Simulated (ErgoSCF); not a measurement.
**SnSe (SMILES [Se][Sn]): HF/3-21G**

What is the energy change on altering one bond length of SnSe at HF/3-21G? 

Program for the calculation: ErgoSCF 3.8.

2 further runs of the same task are left out: 1 that didn't finish, 1 set aside as unsound or not needed.

## Step 1: The system as given

SnSe has 2 atoms, charge 0, and is taken as a singlet. SMILES: `[Se][Sn]`. The shape comes from GFN2-xTB, which is rough for such elements, and wasn't checked as a minimum.

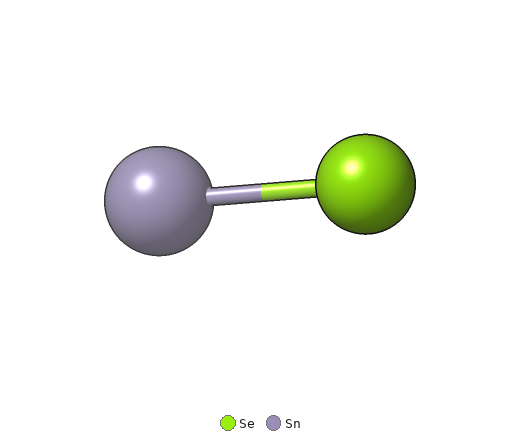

The structure, seen from a chosen angle (selenium green, tin purple).

## Step 2: The energy at HF/3-21G

ergo.in

```
set_nthreads("env")
scf.max_number_of_iterations = 150
basis = "3-21G"
scf.output_mulliken_pop = 1
tmpdir = "."
molecule_inline Angstrom
Se 0.000000 0.000000 0.000000
Sn 0.000000 0.000000 2.338340
EOF
run "HF"
```

The basis set 3-21G is read from a file made from the Basis Set Exchange's data (not shown).

Run with:

```console
$ ergo ergo.in
```

The log of the run:

```text
[...]
INSC SCF_general constructor, number of basis functions: 53
[...]
INSC Energy   1 =      -7733.47895349958
[...]
INDE PURIFICATION CONVERGED after 33 iterations
[...]
INDE PURIFICATION CONVERGED after 32 iterations
[...]
INDE PURIFICATION CONVERGED after 29 iterations
[...]
INDE PURIFICATION CONVERGED after 29 iterations
[...]
INDE E(LUMO) - E(HOMO) <=          0.33820969382 =          9.20315465480 eV
[...]
INSC Energy  14 =      -8384.79995999554  ( diff      0.000000000000000 )
[...]
RESC CONVERGED after  14 iterations.
RESC FINAL ENERGY:      -8384.79995999554
[...]
INSC SCF: dipole_moment_x [atomic units] =       0.00000000
INSC SCF: dipole_moment_y [atomic units] =       0.00000000
INSC SCF: dipole_moment_z [atomic units] =       1.49694635
[...]
```

Wall time 8.1 s (1 thread of Intel Xeon Platinum 8488C (Sapphire Rapids), shared host); peak memory 0.27 GiB.

## Step 3: The distorted shape, same level

ergo.in

```
# SeSn, HF
set_nthreads("env")
molecule_inline Angstrom
Se 0.000000 0.000000 -0.116960
Sn 0.000000 0.000000 2.338340
EOF
tmpdir = "."
spin_polarization = 0
scf.output_mulliken_pop = 1
scf.max_number_of_iterations = 150
basis = "3-21G"
run "HF"
```

The basis set 3-21G is read from a file made from the Basis Set Exchange's data (not shown).

Run with:

```console
$ ergo < ergo.in
```

The log of the run:

```text
[...]
INSC SCF_general constructor, number of basis functions: 53
[...]
INSC Energy   1 =      -7732.93428671029
[...]
INDE PURIFICATION CONVERGED after 31 iterations
[...]
INDE PURIFICATION CONVERGED after 32 iterations
[...]
INDE PURIFICATION CONVERGED after 31 iterations
[...]
INDE PURIFICATION CONVERGED after 31 iterations
[...]
INDE E(LUMO) - E(HOMO) <=          0.32017100459 =          8.71229691233 eV
[...]
INSC Energy  15 =      -8384.79921269235  ( diff     -0.000000000014552 )
[...]
RESC CONVERGED after  15 iterations.
RESC FINAL ENERGY:      -8384.79921269235
[...]
INSC SCF: dipole_moment_x [atomic units] =       0.00000000
INSC SCF: dipole_moment_y [atomic units] =       0.00000000
INSC SCF: dipole_moment_z [atomic units] =       1.70473372
[...]
```

Run time: 9.9 s. Hardware: 1 thread of Intel Xeon Platinum 8488C (Sapphire Rapids), shared host; peak memory 0.27 GiB.

## Step 4: What came out

At HF/3-21G:

| quantity | value |
| --- | --- |
| first shape: total energy | -8384.79996 Eh |
| first shape: dipole moment | 3.80 D |
| distorted shape: total energy | -8384.79921 Eh |
| distorted shape: dipole moment | 4.33 D |
| energy change with the Se1–Sn2 bond stretched from 2.338 to 2.455 Å | 0.020 eV |

**Reading.** With the Se1–Sn2 bond stretched from 2.338 to 2.455 Å the energy rises by 0.02 eV (0.5 kcal/mol). The first shape isn't relaxed at this level, so the change isn't measured from a minimum. Relativity is left out (first shape) although the molecule holds a heavy atom. Relativity is left out (distorted shape) although the molecule holds a heavy atom.
